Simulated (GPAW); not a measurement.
**AlHOF$_{2}$: property calculation**

AlHOF$_{2}$, SMILES [OH][Al]([F])[F], computed with PBE/dzp, scalar-relativistic datasets (GPAW 26.7.0).

The geometry comes from this level: PBE0-D4/def2-TZVP.

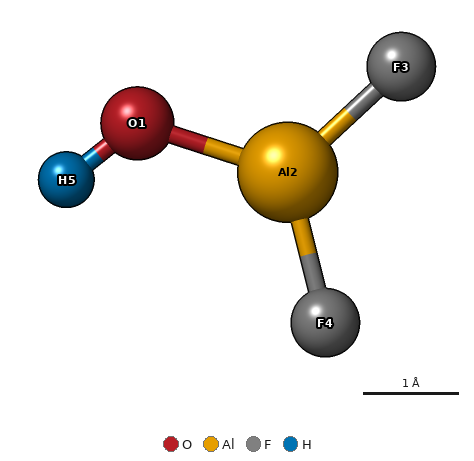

*The structure as given in the input (ball-and-stick view, seen on its broad side; atoms are numbered from 1 in the order of the input). Sticks mark near contacts.*

Input file (gs.py)
```python
import numpy as np
from ase import Atoms
from ase.units import Debye
from gpaw import GPAW

atoms = Atoms("OAlFFH",
    positions=[[  0.004500,   1.227000,   0.002400],
               [  0.185700,  -0.435200,   0.092100],
               [  1.487400,  -1.050600,   0.862600],
               [ -0.897900,  -1.471800,  -0.566700],
               [ -0.729900,   1.657100,  -0.431800]])
atoms.center(vacuum=4.5)

calc = GPAW(mode="lcao", h=0.18, xc="PBE", basis="dzp", maxiter=150, txt="-")
atoms.calc = calc

energy = atoms.get_potential_energy()
print(f"Energy = {energy:.5f} eV")
forces = atoms.get_forces()
print("Forces (eV/Ang)")
for symbol, f in zip(atoms.symbols, forces):
    print(f'{symbol:2} {f[0]:9.4f} {f[1]:9.4f} {f[2]:9.4f}')
dipole = atoms.get_dipole_moment() / Debye
print(f"Dipole                  {np.linalg.norm(dipole):.3f} D")
homo, lumo = calc.get_homo_lumo()
print(f"HOMO = {homo:.3f} eV")
print(f"LUMO: {lumo:.3f} eV")
print(f"Gap                     {lumo - homo:.3f} eV")
```

Command:
```bash
python3 gs.py
```

Log
```
__  _  _
 | _ |_)|_||  |
 |__||  | ||/\| - 26.7.0

units:  Angstrom and eV
cores:  1
OpenMP: False

Versions:
  Python: 3.12.14
  ASE:    3.29.0
  Numpy:  2.5.5
  Scipy:  1.18.1
  Libxc:  7.0.0

        _gpaw.cpython-312-aarch64-linux-gnu.so

Input parameters:
  mode=LCAO(),
  basis={'default': 'dzp'},
  h=0.18,
  maxiter=150,
  xc=XC(name='PBE')
        .---------------------------.
       /|                           |
      / |                           |
     /  |                           |
    /   |                           |
   /    |                           |
  /     |                           |
 *      |                           |
 |      |                           |
 |      |                           |
 |      |        HAl F              |
 |      |                           |
 |      |      F                    |
 |      .---------------------------.
 |     /                           /
 |    /                           /
 |   /                           /
 |  /                           /
 | /                           /
 |/                           /
 *---------------------------*

Atoms  # Å, Bohr magnetons
|   | symbol |        x |        y |        z |    initial magnetic moments |
|---|--------|----------|----------|----------|-----------------------------|
| 0 |      O | 5.402400 | 7.198800 | 5.069100 | ( 0.0000,  0.0000,  0.0000) |
| 1 |     Al | 5.583600 | 5.536600 | 5.158800 | ( 0.0000,  0.0000,  0.0000) |
| 2 |      F | 6.885300 | 4.921200 | 5.929300 | ( 0.0000,  0.0000,  0.0000) |
| 3 |      F | 4.500000 | 4.500000 | 4.500000 | ( 0.0000,  0.0000,  0.0000) |
| 4 |      H | 4.668000 | 7.628900 | 4.634900 | ( 0.0000,  0.0000,  0.0000) |

Unit cell  # Å
| periodic |         x |         y |         z |   lengths |    angles |
|----------|-----------|-----------|-----------|-----------|-----------|
|       no | 11.385300 |  0.000000 |  0.000000 | 11.385300 | 90.000000 |
|       no |  0.000000 | 12.128900 |  0.000000 | 12.128900 | 90.000000 |
|       no |  0.000000 |  0.000000 | 10.429300 | 10.429300 | 90.000000 |

Number of symmetries: 1
Symmetry operations  # r_c * U_cc + t_c -> r_c
|   | kind |            matrix            |
|---|------|------------------------------|
| 0 |  E   |  1, 0, 0,  0, 1, 0,  0, 0, 1 |

BZ-sampling:
  Number of BZ points: 1
  Number of IBZ points: 1

  Monkhorst-Pack size: [1, 1, 1]
  Monkhorst-Pack shift: [0, 0, 0]

K-points  # in reciprocal-cell coordinates
|   |                                coordinates |     weight |
|---|--------------------------------------------|------------|
| 0 | (  0.00000000,   0.00000000,   0.00000000) | 1.00000000 |

basis functions: 57
Spin-components: 1 (collinear spins)
Bands:           17
Projectors:      23
Spin-degeneracy: 2
Datatype:        <class 'float'>

  Storage: CPU
  Wave functions: 7_752 bytes (7_752 per core)

Parallelization:
  kpt:    1
  domain: 1
  band:   1

Density:
  Valence electrons: 24.0
  Components: 1
  Grid points: [64 68 56]
  Charge: 0.0  # |e|

Potential:
  Grid points: [64 68 56]

species:
  O:
    name:    Oxygen
    Z:       8.0
    valence: 6
    core:    2
    charge:  0.0  # [|e|]
    file:    O.PBE.gz
    compensation charges:
      type: gauss
      rc: 0.21  # [Å]
      lmax: 2
    cutoffs:
      filter: 1.17  # [Å]
      core: 0.83  # [Å]
    projectors
    | kind |    occ | energy [eV] | rcut [Å] |
    |------|--------|-------------|----------|
    |   2s |  2.000 |     -23.961 |    0.688 |
    |   2p |  4.000 |      -9.029 |    0.598 |
    |    s |        |       3.251 |    0.688 |
    |    p |        |      18.182 |    0.598 |
    |    d |        |       0.000 |    0.619 |

    LCAO basis set for O:
      Name: dzp
      File: O.dzp.basis.gz
      Number of radial functions: 5
      Number of spherical harmonics: 13
        l=0, rc=4.3438 Bohr: 2s-sz confined orbital
        l=1, rc=5.3906 Bohr: 2p-sz confined orbital
        l=0, rc=2.2969 Bohr: 2s-dz split-valence wave
        l=1, rc=2.8906 Bohr: 2p-dz split-valence wave
        l=2, rc=5.3906 Bohr: d-type Gaussian polarization
      Number of RI-basis functions 0

  Al:
    name:    Aluminium
    Z:       13.0
    valence: 3
    core:    10
    charge:  0.0  # [|e|]
    file:    Al.PBE.gz
    compensation charges:
      type: gauss
      rc: 0.34  # [Å]
      lmax: 2
    cutoffs:
      filter: 1.91  # [Å]
      core: 2.36  # [Å]
    projectors
    | kind |    occ | energy [eV] | rcut [Å] |
    |------|--------|-------------|----------|
    |   3s |  2.000 |      -7.753 |    1.085 |
    |   3p |  1.000 |      -2.712 |    1.085 |
    |    s |        |      19.459 |    1.085 |
    |    p |        |      24.499 |    1.085 |
    |    d |        |       0.000 |    1.085 |

    LCAO basis set for Al:
      Name: dzp
      File: Al.dzp.basis.gz
      Number of radial functions: 5
      Number of spherical harmonics: 13
        l=0, rc=7.8750 Bohr: 3s-sz confined orbital
        l=1, rc=10.4219 Bohr: 3p-sz confined orbital
        l=0, rc=4.6094 Bohr: 3s-dz split-valence wave
        l=1, rc=6.2812 Bohr: 3p-dz split-valence wave
        l=2, rc=10.4219 Bohr: d-type Gaussian polarization
      Number of RI-basis functions 0

  F:
    name:    Fluorine
    Z:       9.0
    valence: 7
    core:    2
    charge:  0.0  # [|e|]
    file:    F.PBE.gz
    compensation charges:
      type: gauss
      rc: 0.20  # [Å]
      lmax: 2
    cutoffs:
      filter: 1.14  # [Å]
      core: 0.74  # [Å]
    projectors
    | kind |    occ | energy [eV] | rcut [Å] |
    |------|--------|-------------|----------|
    |   2s |  2.000 |     -29.898 |    0.635 |
    |   2p |  5.000 |     -11.110 |    0.635 |
    |    s |        |      -2.687 |    0.635 |
    |    p |        |      16.102 |    0.635 |
    |    d |        |       0.000 |    0.635 |

    LCAO basis set for F:
      Name: dzp
      File: F.dzp.basis.gz
      Number of radial functions: 5
      Number of spherical harmonics: 13
        l=0, rc=3.8594 Bohr: 2s-sz confined orbital
        l=1, rc=4.8750 Bohr: 2p-sz confined orbital
        l=0, rc=2.0156 Bohr: 2s-dz split-valence wave
        l=1, rc=2.6094 Bohr: 2p-dz split-valence wave
        l=2, rc=4.8750 Bohr: d-type Gaussian polarization
      Number of RI-basis functions 0

  H:
    name:    Hydrogen
    Z:       1.0
    valence: 1
    core:    0
    charge:  0.0  # [|e|]
    file:    H.PBE.gz
    compensation charges:
      type: gauss
      rc: 0.15  # [Å]
      lmax: 2
    cutoffs:
      filter: 0.85  # [Å]
      core: 0.53  # [Å]
    projectors
    | kind |    occ | energy [eV] | rcut [Å] |
    |------|--------|-------------|----------|
    |   1s |  1.000 |      -6.494 |    0.476 |
    |    s |        |      20.717 |    0.476 |
    |    p |        |       0.000 |    0.476 |

    LCAO basis set for H:
      Name: dzp
      File: H.dzp.basis.gz
      Number of radial functions: 3
      Number of spherical harmonics: 5
        l=0, rc=6.4219 Bohr: 1s-sz confined orbital
        l=0, rc=3.6094 Bohr: 1s-dz split-valence wave
        l=1, rc=6.4219 Bohr: p-type Gaussian polarization
      Number of RI-basis functions 0

Reference energy: -14084.927299  # eV

eigensolver:
  <gpaw.new.lcao.eigensolver.LCAOEigensolver object at 0xeaeb3af79610>
density mixing:
  MSR1-Mixer
  Pratt-step length: 0.05
  Maximum mixing coefficient: 0.75
  Old densities: 10
  SVD Regularization: 0.005
  Good broyden scale: 1.0
  Trust region scale: 1.0
  Backstep threshold: 4.0
  History deletion threshold: 6.0
  Fourier metric: weight=20.0, sigma=0.015

occupation numbers:
  # Zero width

FastPoissonSolver using
    Stencil: 6*3+1=19 point O(h^6) finite-difference Laplacian
    FFT axes: []
    FST axes: [np.int64(2), np.int64(0), np.int64(1)]

xc functional:
  name: PBE with 2 nearest neighbor stencil
interpolation: tri-quintic # 5. degree polynomial

        .---------------------------.
       /|                           |
      / |                           |
     /  |                           |
    /   |                           |
   /    |                           |
  /     |                           |
 *      |                           |
 |      |                           |
 |      |                           |
 |      |        HAl F              |
 |      |                           |
 |      |      F                    |
 |      .---------------------------.
 |     /                           /
 |    /                           /
 |   /                           /
 |  /                           /
 | /                           /
 |/                           /
 *---------------------------*

Atoms  # Å, Bohr magnetons
|   | symbol |        x |        y |        z |    initial magnetic moments |
|---|--------|----------|----------|----------|-----------------------------|
| 0 |      O | 5.402400 | 7.198800 | 5.069100 | ( 0.0000,  0.0000,  0.0000) |
| 1 |     Al | 5.583600 | 5.536600 | 5.158800 | ( 0.0000,  0.0000,  0.0000) |
| 2 |      F | 6.885300 | 4.921200 | 5.929300 | ( 0.0000,  0.0000,  0.0000) |
| 3 |      F | 4.500000 | 4.500000 | 4.500000 | ( 0.0000,  0.0000,  0.0000) |
| 4 |      H | 4.668000 | 7.628900 | 4.634900 | ( 0.0000,  0.0000,  0.0000) |

Unit cell  # Å
| periodic |         x |         y |         z |   lengths |    angles |
|----------|-----------|-----------|-----------|-----------|-----------|
|       no | 11.385300 |  0.000000 |  0.000000 | 11.385300 | 90.000000 |
|       no |  0.000000 | 12.128900 |  0.000000 | 12.128900 | 90.000000 |
|       no |  0.000000 |  0.000000 | 10.429300 | 10.429300 | 90.000000 |

Number of symmetries: 1
Symmetry operations  # r_c * U_cc + t_c -> r_c
|   | kind |            matrix            |
|---|------|------------------------------|
| 0 |  E   |  1, 0, 0,  0, 1, 0,  0, 0, 1 |

BZ-sampling:
  Number of BZ points: 1
  Number of IBZ points: 1

  Monkhorst-Pack size: [1, 1, 1]
  Monkhorst-Pack shift: [0, 0, 0]

K-points  # in reciprocal-cell coordinates
|   |                                coordinates |     weight |
|---|--------------------------------------------|------------|
| 0 | (  0.00000000,   0.00000000,   0.00000000) | 1.00000000 |

basis functions: 57
Spin-components: 1 (collinear spins)
Bands:           17
Projectors:      23
Spin-degeneracy: 2
Datatype:        <class 'float'>

  Storage: CPU
  Wave functions: 7_752 bytes (7_752 per core)

Parallelization:
  kpt:    1
  domain: 1
  band:   1

Density:
  Valence electrons: 24.0
  Components: 1
  Grid points: [64 68 56]
  Charge: 0.0  # |e|

Potential:
  Grid points: [64 68 56]

species:
  O:
    name:    Oxygen
    Z:       8.0
    valence: 6
    core:    2
    charge:  0.0  # [|e|]
    file:    O.PBE.gz
    compensation charges:
      type: gauss
      rc: 0.21  # [Å]
      lmax: 2
    cutoffs:
      filter: 1.17  # [Å]
      core: 0.83  # [Å]
    projectors
    | kind |    occ | energy [eV] | rcut [Å] |
    |------|--------|-------------|----------|
    |   2s |  2.000 |     -23.961 |    0.688 |
    |   2p |  4.000 |      -9.029 |    0.598 |
    |    s |        |       3.251 |    0.688 |
    |    p |        |      18.182 |    0.598 |
    |    d |        |       0.000 |    0.619 |

    LCAO basis set for O:
      Name: dzp
      File: O.dzp.basis.gz
      Number of radial functions: 5
      Number of spherical harmonics: 13
        l=0, rc=4.3438 Bohr: 2s-sz confined orbital
        l=1, rc=5.3906 Bohr: 2p-sz confined orbital
        l=0, rc=2.2969 Bohr: 2s-dz split-valence wave
        l=1, rc=2.8906 Bohr: 2p-dz split-valence wave
        l=2, rc=5.3906 Bohr: d-type Gaussian polarization
      Number of RI-basis functions 0

  Al:
    name:    Aluminium
    Z:       13.0
    valence: 3
    core:    10
    charge:  0.0  # [|e|]
    file:    Al.PBE.gz
    compensation charges:
      type: gauss
      rc: 0.34  # [Å]
      lmax: 2
    cutoffs:
      filter: 1.91  # [Å]
      core: 2.36  # [Å]
    projectors
    | kind |    occ | energy [eV] | rcut [Å] |
    |------|--------|-------------|----------|
    |   3s |  2.000 |      -7.753 |    1.085 |
    |   3p |  1.000 |      -2.712 |    1.085 |
    |    s |        |      19.459 |    1.085 |
    |    p |        |      24.499 |    1.085 |
    |    d |        |       0.000 |    1.085 |

    LCAO basis set for Al:
      Name: dzp
      File: Al.dzp.basis.gz
      Number of radial functions: 5
      Number of spherical harmonics: 13
        l=0, rc=7.8750 Bohr: 3s-sz confined orbital
        l=1, rc=10.4219 Bohr: 3p-sz confined orbital
        l=0, rc=4.6094 Bohr: 3s-dz split-valence wave
        l=1, rc=6.2812 Bohr: 3p-dz split-valence wave
        l=2, rc=10.4219 Bohr: d-type Gaussian polarization
      Number of RI-basis functions 0

  F:
    name:    Fluorine
    Z:       9.0
    valence: 7
    core:    2
    charge:  0.0  # [|e|]
    file:    F.PBE.gz
    compensation charges:
      type: gauss
      rc: 0.20  # [Å]
      lmax: 2
    cutoffs:
      filter: 1.14  # [Å]
      core: 0.74  # [Å]
    projectors
    | kind |    occ | energy [eV] | rcut [Å] |
    |------|--------|-------------|----------|
    |   2s |  2.000 |     -29.898 |    0.635 |
    |   2p |  5.000 |     -11.110 |    0.635 |
    |    s |        |      -2.687 |    0.635 |
    |    p |        |      16.102 |    0.635 |
    |    d |        |       0.000 |    0.635 |

    LCAO basis set for F:
      Name: dzp
      File: F.dzp.basis.gz
      Number of radial functions: 5
      Number of spherical harmonics: 13
        l=0, rc=3.8594 Bohr: 2s-sz confined orbital
        l=1, rc=4.8750 Bohr: 2p-sz confined orbital
        l=0, rc=2.0156 Bohr: 2s-dz split-valence wave
        l=1, rc=2.6094 Bohr: 2p-dz split-valence wave
        l=2, rc=4.8750 Bohr: d-type Gaussian polarization
      Number of RI-basis functions 0

  H:
    name:    Hydrogen
    Z:       1.0
    valence: 1
    core:    0
    charge:  0.0  # [|e|]
    file:    H.PBE.gz
    compensation charges:
      type: gauss
      rc: 0.15  # [Å]
      lmax: 2
    cutoffs:
      filter: 0.85  # [Å]
      core: 0.53  # [Å]
    projectors
    | kind |    occ | energy [eV] | rcut [Å] |
    |------|--------|-------------|----------|
    |   1s |  1.000 |      -6.494 |    0.476 |
    |    s |        |      20.717 |    0.476 |
    |    p |        |       0.000 |    0.476 |

    LCAO basis set for H:
      Name: dzp
      File: H.dzp.basis.gz
      Number of radial functions: 3
      Number of spherical harmonics: 5
        l=0, rc=6.4219 Bohr: 1s-sz confined orbital
        l=0, rc=3.6094 Bohr: 1s-dz split-valence wave
        l=1, rc=6.4219 Bohr: p-type Gaussian polarization
      Number of RI-basis functions 0

Reference energy: -14084.927299  # eV

eigensolver:
  <gpaw.new.lcao.eigensolver.LCAOEigensolver object at 0xeaeb3ae91fd0>
density mixing:
  MSR1-Mixer
  Pratt-step length: 0.05
  Maximum mixing coefficient: 0.75
  Old densities: 10
  SVD Regularization: 0.005
  Good broyden scale: 1.0
  Trust region scale: 1.0
  Backstep threshold: 4.0
  History deletion threshold: 6.0
  Fourier metric: weight=20.0, sigma=0.015

occupation numbers:
  # Zero width

FastPoissonSolver using
    Stencil: 6*3+1=19 point O(h^6) finite-difference Laplacian
    FFT axes: []
    FST axes: [np.int64(2), np.int64(0), np.int64(1)]

xc functional:
  name: PBE with 2 nearest neighbor stencil
interpolation: tri-quintic # 5. degree polynomial

Initialization done in: 3.878 s

convergence criteria:
- Maximum [total energy] change in last 3 cyles: 0.0005 eV / valence electron
- Maximum integral of absolute [dens]ity change: 0.0001 electrons / valence electron
- Maximum integral of absolute [eigenst]ate change: 4e-08 eV^2 / valence electron
maximum number of iterations: 150

SCF iterations
|iter     |     time |      energy | eigst |  dens |
|---------|----------|-------------|-------|-------|
|iter:   1| 00:00:04 |  -26.627728 |      c|       |
|iter:   2| 00:00:04 |  -26.009187 |      c| -0.85 |
|iter:   3| 00:00:05 |  -24.198720 |      c| -0.90 |
|iter:   4| 00:00:06 |  -24.185252 |      c| -1.39 |
|iter:   5| 00:00:06 |  -24.184892 |      c| -1.69 |
|iter:   6| 00:00:07 |  -24.183957c|      c| -2.62 |
|iter:   7| 00:00:07 |  -24.183936c|      c| -3.21 |
|iter:   8| 00:00:08 |  -24.183935c|      c| -3.60 |
|iter:   9| 00:00:08 |  -24.183935c|      c| -4.40c|

Converged in 9 steps
SCF loop duration: 4.620 s (0.513 s/step)
Energy contributions relative to reference atoms: (reference = -14084.927299)

Energy contributions:
  Kinetic:          38.715879
  Coulomb:         -35.554668
  Zero:              0.728707
  External:          0.000000
  Xc:              -28.073854
  Entropy:           0.000000
  Spinorbit:         0.000000
  ----------------------------
  Free energy:     -24.183935
  Extrapolated:    -24.183935

dipole moment: (-0.247770, 0.288265, -0.144940)  # |e|*Ang

Fermi level: -4.686
Eigenvalues  # (at kpt = [0.000, 0.000, 0.000])
| band index |      eig [eV] | occ [0-2] |
|------------|---------------|-----------|
|          0 |       -28.826 |     2.000 |
|        ... |               |           |
|          4 |       -11.229 |     2.000 |
|          5 |       -10.474 |     2.000 |
|          6 |        -9.905 |     2.000 |
|          7 |        -9.786 |     2.000 |
|          8 |        -9.447 |     2.000 |
|          9 |        -9.270 |     2.000 |
|         10 |        -8.306 |     2.000 |
|         11 |        -7.960 |     2.000 |
|         12 |        -1.412 |     0.000 |
|         13 |        -0.343 |     0.000 |
|         14 |         1.259 |     0.000 |
|         15 |         1.992 |     0.000 |
|         16 |         3.342 |     0.000 |

Gap: 6.548 eV
Transition (v -> c):
  (s=0, k=0, n=11, [0.00, 0.00, 0.00]) -> (s=0, k=0, n=12, [0.00, 0.00, 0.00])
No difference between direct/indirect transitions
vacuum-level: 0.000  # V
Energy = -24.18393 eV

Forces  # eV/Ang
|        x |        y |        z |
|----------|----------|----------|
|  0.99440 |  0.36306 |  0.52756 |  # O    0
| -0.19738 |  0.34026 | -0.11874 |  # Al   1
|  0.90425 | -0.47480 |  0.51327 |  # F    2
| -0.75446 | -0.71548 | -0.42990 |  # F    3
| -0.98508 |  0.52645 | -0.60140 |  # H    4

Force computation time: 0.147  # s
Forces (eV/Ang)
O     0.9944    0.3631    0.5276
Al   -0.1974    0.3403   -0.1187
F     0.9043   -0.4748    0.5133
F    -0.7545   -0.7155   -0.4299
H    -0.9851    0.5264   -0.6014
Dipole                  1.954 D
HOMO = -7.960 eV
LUMO: -1.412 eV
Gap                     6.548 eV
```

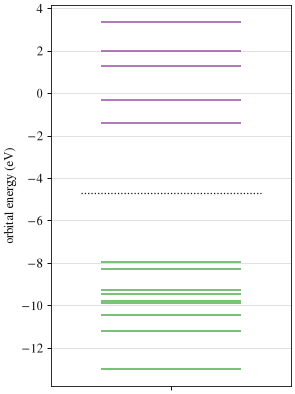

*Orbital energies near the frontier; the dotted line parts filled from empty levels, and levels within 0.02 eV of each other stand side by side.*

Highest filled −7.96 eV, lowest empty −1.41 eV, 6.55 eV apart.

Key numbers

- outcome: converged
- energy relative to the program's reference atoms: −24.1839 eV
- basis functions: 57
- largest force: 1.269 eV/Å
- HOMO: −7.96 eV
- LUMO: −1.41 eV
- dipole moment: 1.95 D
- hardware: 1 thread of Arm Neoverse V2, 24 GiB of memory available, shared host
- wall time: 9.2 s
- peak memory: 0.6 GiB
